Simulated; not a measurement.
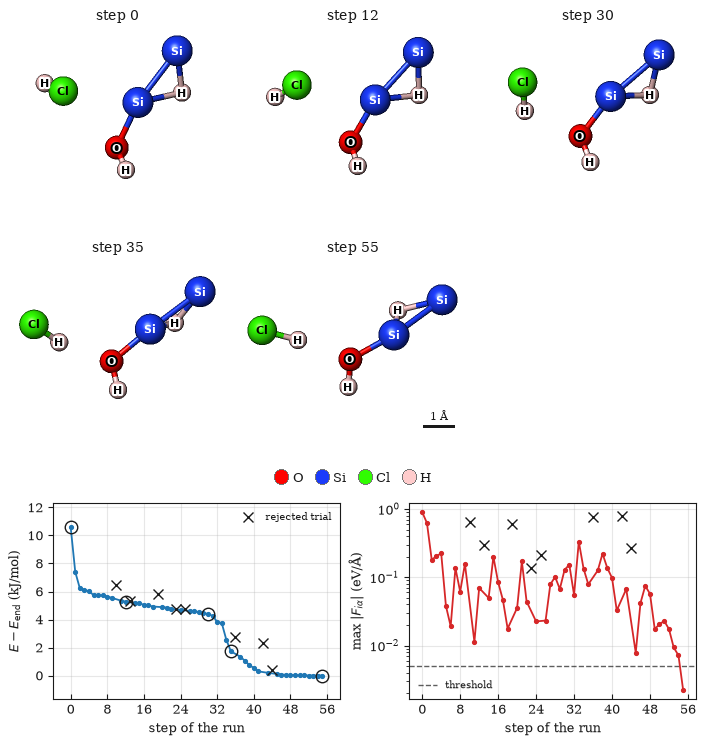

Frames of a relaxation of Si2H3OCl, marked on the history of the run. The picture is a ball-and-stick view, seen at a tilt.

Method: RKS PBE0-D4/def2-TZVP. Set-up: force threshold 0.005 eV/Å; at most 200 steps.

Q: What happens along the run?

A: The energy falls by 10.6 kJ/mol in 47 accepted moves (55 points after the start). The largest force component goes from 0.9 to 0.0022 eV/Å. The line search rejected the trial steps at points 10, 13, 19, 23, 25, 36, 42, 44 of the run, counted from 0. The Cl atom moves most after the best rigid fit: 1.28 Å. By element the largest moves are Cl 1.28 Å, Si 1.21 Å, H 1.05 Å, O 1.02 Å. Some distances before and after: Cl–Si 3.127 → 4.517 Å, H–Si 1.810 → 1.718 Å, O–Si 1.679 → 1.648 Å, Si–Si 2.132 → 2.103 Å. Among the angles between lasting bonds that change: Si–O–H 113.6° → 118.1°, O–Si–Si 159.7° → 163.9°, Si–Si–H 55.4° → 52.7°. From step 0 to 12: an H atom moves most (0.49 Å), energy −5.33 kJ/mol. From step 12 to 30: an H atom moves most (0.64 Å), energy −0.90 kJ/mol. From step 30 to 35: the Cl atom moves most (0.69 Å), energy −2.65 kJ/mol. From step 35 to 55: an H atom moves most (0.54 Å), energy −1.73 kJ/mol.

Limits of the set-up: the start holds two separate molecules, 3.1 Å apart at their closest, whose relative position is a soft coordinate.

The PBE0-D4/def2-TZVP run behind this (7 atoms in its input) took 3.9 min (wall time) on 2 threads of Arm Neoverse V1. Launch command: `dft run in.yaml --threads 2 --pin off --events-out ev --progress --plain --max-ram 4352MiB`. The host was shared with other jobs. The program was a development build.
